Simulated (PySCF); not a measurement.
# C2H5Cl2FGe (SMILES C[C](Cl)(Cl)[GeH2][F]): what the fields show

```xyz
11

C    -1.4003   -0.4161   -0.2339
C    -0.3186    0.5925    0.0506
Cl   -0.3666    1.8990   -1.1638
Cl   -0.5553    1.3174    1.6568
Ge    1.5719   -0.0772    0.0485
F     1.5032   -1.5497    0.9887
H    -1.2433   -0.8461   -1.2231
H    -2.3878    0.0415   -0.1975
H    -1.3460   -1.2125    0.5079
H     2.4895    0.8105    0.8324
H     2.0587   -0.5565   -1.2926
```

Geometry: GFN2-xTB.

Theory: PySCF 2.14.0, CAM-B3LYP/def2-SVPD, SCF density, gas phase.

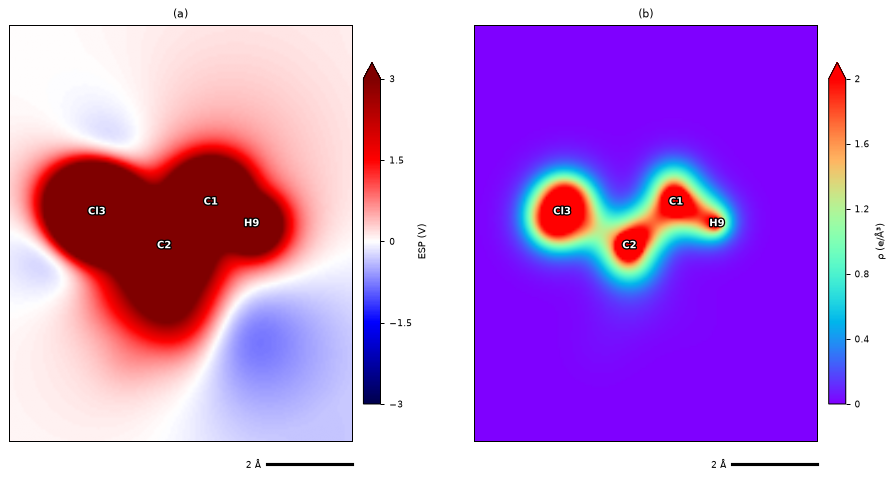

Figure 1. (a) electrostatic potential; (b) electron density on the plane of atoms C2, C1 and H9.

Read the bonding off the picture.

- The plane passes through C, Cl and H nuclei.
- C–C (1.51 Å): the density is about 1.7 e/Å³ at the midpoint.
- C–Cl (1.78 Å): ρ at the midpoint is about 1.3 e/Å³.
- C–H (1.09 Å): the density is about 2 e/Å³ at the midpoint.
- In this plane, outside the dense part of the molecule, the potential is most negative (−0.8 V) near F6, which lies off the plane.

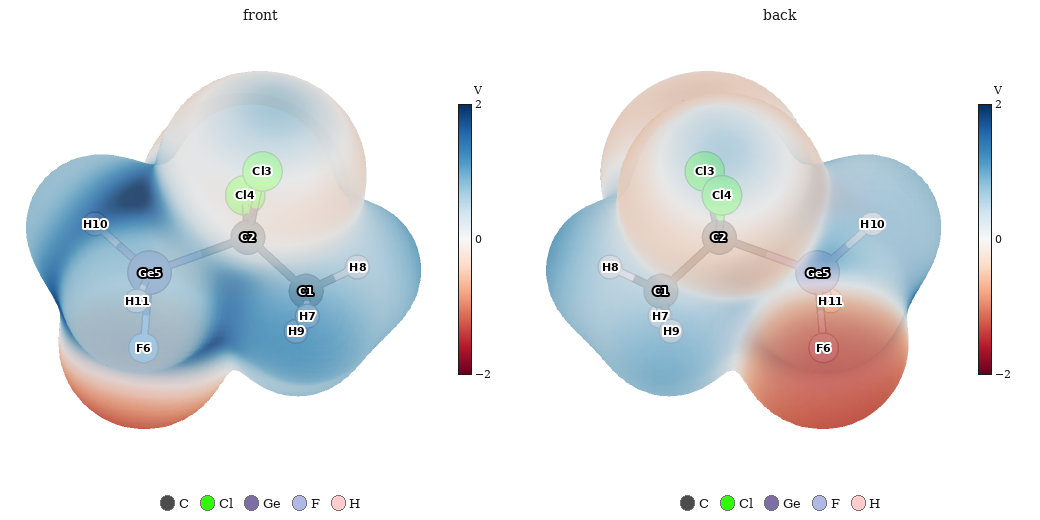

Figure 2. The electrostatic potential painted on the density surface at 0.002 e/bohr³, seen from the front and from behind; the colour scale runs from red (negative) to blue (positive).

Where is the surface potential most negative and most positive?

The most negative region (about −1.3 V) lies over F6, the most positive (about +1.9 V) over Ge5. Cl3 shows a σ-hole: about +0.7 V at the tip opposite its bond, against about −0.1 V on its flanks. Cl4 shows a σ-hole: about +0.6 V at the tip opposite its bond, against about −0.2 V on its flanks.

The TDDFT CAM-B3LYP/def2-SVPD run behind this (11 atoms in its input) needed 85 s (wall time) on one thread of Arm Neoverse N1, with a peak memory of 0.8 GiB. The host was shared, so the time is rough.
